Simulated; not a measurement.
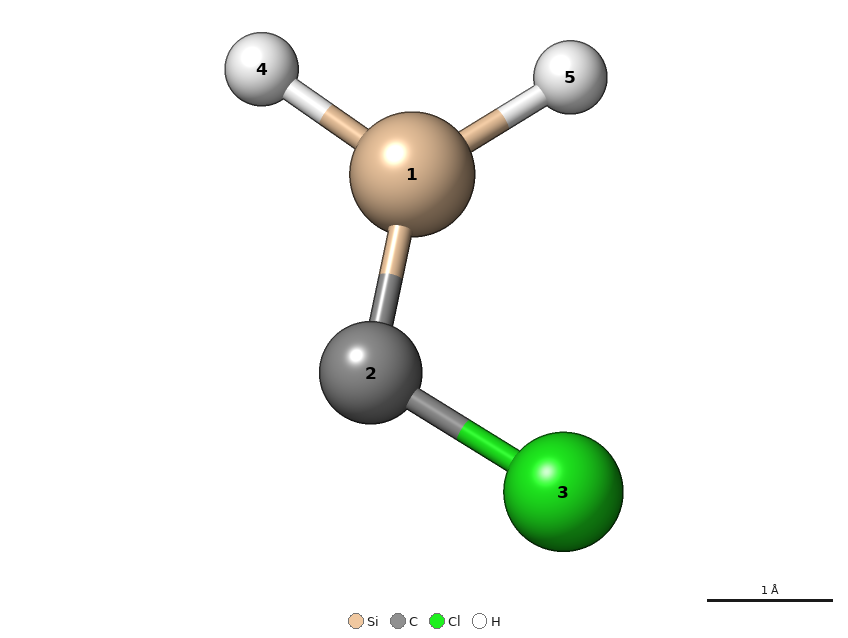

State: charge −1, singlet. Computed geometry: PBE-D4/def2-SVPD optimisation. No frequency run is at hand to confirm it as a minimum.

What are the angles C2–Si1–H4, C2–Si1–H5, H4–Si1–H5, Si1–C2–Cl3?

| angle | degrees |
| --- | --- |
| C2–Si1–H4 | 115.7 |
| C2–Si1–H5 | 134.9 |
| H4–Si1–H5 | 109.4 |
| Si1–C2–Cl3 | 112.4 |

The calculation behind this (5 atoms in its input) needed 4.7 s of wall time on 2 threads of Intel Xeon 6975P-C. The host was shared, so the time is rough. The program was a development build.
